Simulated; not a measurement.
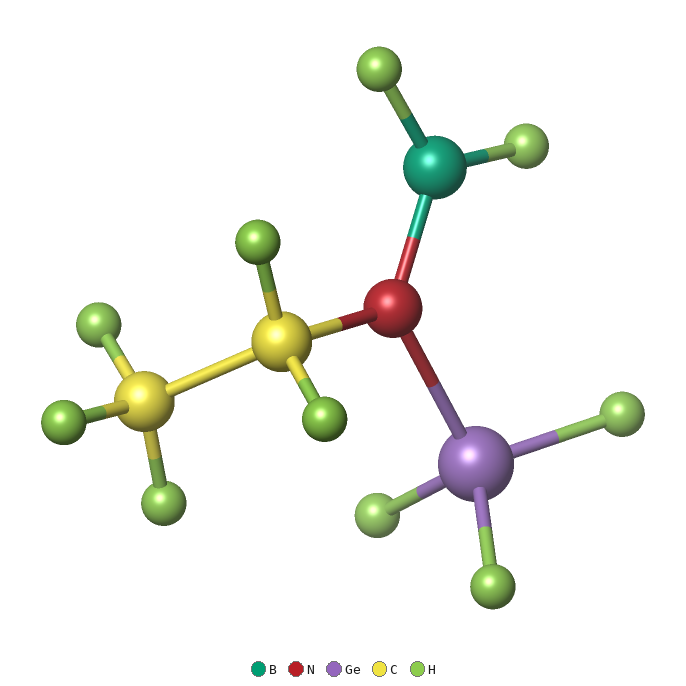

Computed geometry: PBE0-D4/def2-TZVP optimisation. No frequency run is at hand to confirm it as a minimum. Properties computed with RKS PBE0-D4/def2-TZVP.

### Estimate the dipole moment.

1.79 D.

### Give the dispersion correction at this level.

−26.8 kJ/mol.

The PBE0-D4/def2-TZVP relaxation behind this (15 atoms in its input) needed 23 s (wall time) on one NVIDIA H100 GPU, with 2 threads of AMD EPYC 7R13. The host and GPU were shared, so the time is rough. The program was a development build.
